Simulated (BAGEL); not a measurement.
# CH7BN− (SMILES C[BH2-]N) at HF/6-31G(d) (density fitting with qzvpp-jkfit, spherical functions)

What is the energy change on altering one bond length of CH7BN− at HF/6-31G* (density fitting with qzvpp-jkfit, spherical functions)? 

Program for the calculation: BAGEL 1.2.2.

1 further run of the same task is left out (set aside as unsound or not needed).

## Step 1: The molecule

CH7BN−: 10 atoms, total charge -1, spin state singlet. SMILES: `C[BH2-]N`. The coordinates come from a GFN2-xTB relaxation. This is one conformer, not always the lowest.

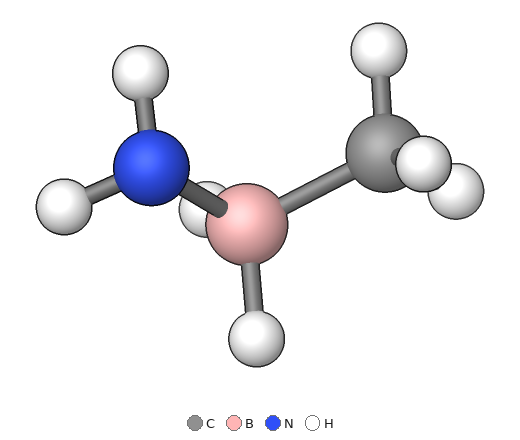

Viewed from a chosen angle; carbon grey, boron pink, nitrogen blue, hydrogen white.

## Step 2: A single-point energy at HF/6-31G(d) (density fitting with qzvpp-jkfit, spherical functions)

input.json reads:

```json
{ "bagel" : [

{
  "title" : "molecule",
  "basis" : "6-31gs.json",
  "df_basis" : "qzvpp-jkfit",
  "angstrom" : "true",
  "geometry" : [
    { "atom" : "C", "xyz" : [   -0.983210,    0.401740,   -0.623940 ] },
    { "atom" : "B", "xyz" : [    0.229940,   -0.561220,   -0.068910 ] },
    { "atom" : "N", "xyz" : [    1.271260,    0.323300,    0.699520 ] },
    { "atom" : "H", "xyz" : [   -1.726550,   -0.168160,   -1.191560 ] },
    { "atom" : "H", "xyz" : [   -0.610350,    1.188480,   -1.284240 ] },
    { "atom" : "H", "xyz" : [   -1.521920,    0.900230,    0.188880 ] },
    { "atom" : "H", "xyz" : [    0.810380,   -1.112940,   -0.999070 ] },
    { "atom" : "H", "xyz" : [   -0.251310,   -1.445020,    0.678370 ] },
    { "atom" : "H", "xyz" : [    1.978550,   -0.285020,    1.108340 ] },
    { "atom" : "H", "xyz" : [    0.803220,    0.758620,    1.492600 ] }
  ]
},
{
  "title" : "hf",
  "charge" : -1
},
{
  "title" : "print",
  "file" : "orbitals.molden",
  "orbitals" : "true"
}

]}
```

The basis set 6-31G* is read from a file made from the Basis Set Exchange's data (not shown).

Command:

```bash
$ BAGEL_NUM_THREADS=1 BAGEL input.json > input.out
```

The log of the run:

```text
* using 1 threads per process

  ===============================================================
  ===============================================================

  *** Geometry ***

  { "atom" : "C", "xyz" : [     -1.857998,      0.759179,     -1.179076 ] },
  { "atom" : "B", "xyz" : [      0.434524,     -1.060552,     -0.130221 ] },
  { "atom" : "N", "xyz" : [      2.402333,      0.610948,      1.321901 ] },
  { "atom" : "H", "xyz" : [     -3.262707,     -0.317776,     -2.251722 ] },
  { "atom" : "H", "xyz" : [     -1.153394,      2.245902,     -2.426862 ] },
  { "atom" : "H", "xyz" : [     -2.876012,      1.701188,      0.356931 ] },
  { "atom" : "H", "xyz" : [      1.531396,     -2.103152,     -1.887969 ] },
  { "atom" : "H", "xyz" : [     -0.474907,     -2.730692,      1.281934 ] },
  { "atom" : "H", "xyz" : [      3.738918,     -0.538610,      2.094459 ] },
  { "atom" : "H", "xyz" : [      1.517866,      1.433584,      2.820605 ] },

  Number of auxiliary basis functions:      353

  Since a DF basis is specified, we compute 2- and 3-index integrals:
    o Being stored without compression. Storage requirement is 0.009 GB

  Number of basis functions:       56
  Number of electrons      :       25

    * METHOD: MOLECULE                             0.10

  *** RHF ***

  === Nuclear Repulsion ===
    71.9886340069

      * DIIS with orbital gradients will be used.

  === RHF iteration (6-31gs.json) ===
      0       -120.80346444          0.03159073           0.02
      1       -120.99130077          0.01567137           0.02
      2       -121.05226048          0.00233301           0.02
      3       -121.05380603          0.00058724           0.02
      4       -121.05390073          0.00010088           0.02
      5       -121.05390601          0.00002750           0.02
      6       -121.05390653          0.00001101           0.02
      7       -121.05390663          0.00000282           0.02
      8       -121.05390663          0.00000083           0.02
      9       -121.05390663          0.00000024           0.02
     10       -121.05390664          0.00000010           0.02
     11       -121.05390664          0.00000002           0.02
     12       -121.05390664          0.00000001           0.02
    * SCF iteration converged.

    * Permanent dipole moment:
           (    0.228093,    -0.667726,    -0.518739) a.u.

    * METHOD: HF                                   0.30

    * METHOD: PRINT                                0.01

  ===============================================================
```

It took 0.58 s on 1 thread of Arm Neoverse V2, shared host.

## Step 3: The distorted shape at the same level

input.json reads:

```json
{ "bagel": [

{
  "title": "molecule",
  "basis": "6-31gs.json",
  "df_basis": "qzvpp-jkfit",
  "angstrom": "true",
  "geometry": [
    { "atom": "C", "xyz": [      -0.912998,       0.336436,      -0.742912 ] },
    { "atom": "B", "xyz": [       0.300152,      -0.626524,      -0.187882 ] },
    { "atom": "N", "xyz": [       1.341472,       0.257996,       0.580548 ] },
    { "atom": "H", "xyz": [      -1.656338,      -0.233464,      -1.310532 ] },
    { "atom": "H", "xyz": [      -0.540138,       1.123176,      -1.403212 ] },
    { "atom": "H", "xyz": [      -1.451708,       0.834926,       0.069908 ] },
    { "atom": "H", "xyz": [       0.880592,      -1.178244,      -1.118042 ] },
    { "atom": "H", "xyz": [      -0.181098,      -1.510324,       0.559398 ] },
    { "atom": "H", "xyz": [       2.048762,      -0.350324,       0.989368 ] },
    { "atom": "H", "xyz": [       0.803220,       0.758620,       1.492600 ] }
  ]
},

{ "title": "hf", "charge": -1 },

{ "title": "print", "file": "orbitals.molden", "orbitals": "true" }

]}
```

The basis set 6-31G* is read from a file made from the Basis Set Exchange's data (not shown).

Command:

```bash
$ BAGEL_NUM_THREADS=1 BAGEL input.json > input.out
```

The log of the run:

```text
* using 1 threads per process

  ===============================================================
  ===============================================================

  *** Geometry ***

  { "atom" : "C", "xyz" : [     -1.725316,      0.635772,     -1.403900 ] },
  { "atom" : "B", "xyz" : [      0.567205,     -1.183959,     -0.355046 ] },
  { "atom" : "N", "xyz" : [      2.535015,      0.487542,      1.097077 ] },
  { "atom" : "H", "xyz" : [     -3.130025,     -0.441183,     -2.476547 ] },
  { "atom" : "H", "xyz" : [     -1.020713,      2.122495,     -2.651686 ] },
  { "atom" : "H", "xyz" : [     -2.743331,      1.577781,      0.132107 ] },
  { "atom" : "H", "xyz" : [      1.664078,     -2.226558,     -2.112793 ] },
  { "atom" : "H", "xyz" : [     -0.342226,     -2.854099,      1.057109 ] },
  { "atom" : "H", "xyz" : [      3.871599,     -0.662016,      1.869635 ] },
  { "atom" : "H", "xyz" : [      1.517866,      1.433584,      2.820605 ] },

  Number of auxiliary basis functions:      353

  Since a DF basis is specified, we compute 2- and 3-index integrals:
    o Being stored without compression. Storage requirement is 0.009 GB

  Number of basis functions:       56
  Number of electrons      :       25

    * METHOD: MOLECULE                             0.10

  *** RHF ***

  === Nuclear Repulsion ===
    71.3881521873

      * DIIS with orbital gradients will be used.

  === RHF iteration (6-31gs.json) ===
      0       -120.78122968          0.03200205           0.02
      1       -120.96793588          0.01653554           0.02
      2       -121.03603076          0.00253316           0.02
      3       -121.03782390          0.00068380           0.02
      4       -121.03795737          0.00012131           0.02
      5       -121.03796547          0.00003442           0.02
      6       -121.03796626          0.00001306           0.02
      7       -121.03796638          0.00000305           0.02
      8       -121.03796639          0.00000103           0.02
      9       -121.03796639          0.00000037           0.02
     10       -121.03796639          0.00000016           0.02
     11       -121.03796639          0.00000005           0.02
     12       -121.03796639          0.00000001           0.02
     13       -121.03796639          0.00000001           0.02
    * SCF iteration converged.

    * Permanent dipole moment:
           (    0.208667,    -0.613756,    -0.449246) a.u.

    * METHOD: HF                                   0.32

    * METHOD: PRINT                                0.01

  ===============================================================
```

Wall time 0.58 s (1 thread of Arm Neoverse V2, shared host).

## Step 4: Outcome

Level: HF/6-31G* (density fitting with qzvpp-jkfit, spherical functions).

| quantity | value |
| --- | --- |
| first shape: total energy | -121.05391 Eh |
| first shape: HOMO energy | -3.39 eV |
| first shape: LUMO energy | 11.72 eV |
| first shape: HOMO–LUMO gap (to an unbound level, set by the basis) | 15.11 eV |
| distorted shape: total energy | -121.03797 Eh |
| distorted shape: HOMO energy | -3.45 eV |
| distorted shape: LUMO energy | 11.32 eV |
| distorted shape: HOMO–LUMO gap (to an unbound level, set by the basis) | 14.77 eV |
| energy change with the N3–H10 bond stretched from 1.019 to 1.171 Å | 0.434 eV |

**Reading.** With the N3–H10 bond stretched from 1.019 to 1.171 Å the energy rises by 0.43 eV (10.0 kcal/mol). The first shape isn't relaxed at this level, so the change isn't measured from a minimum.
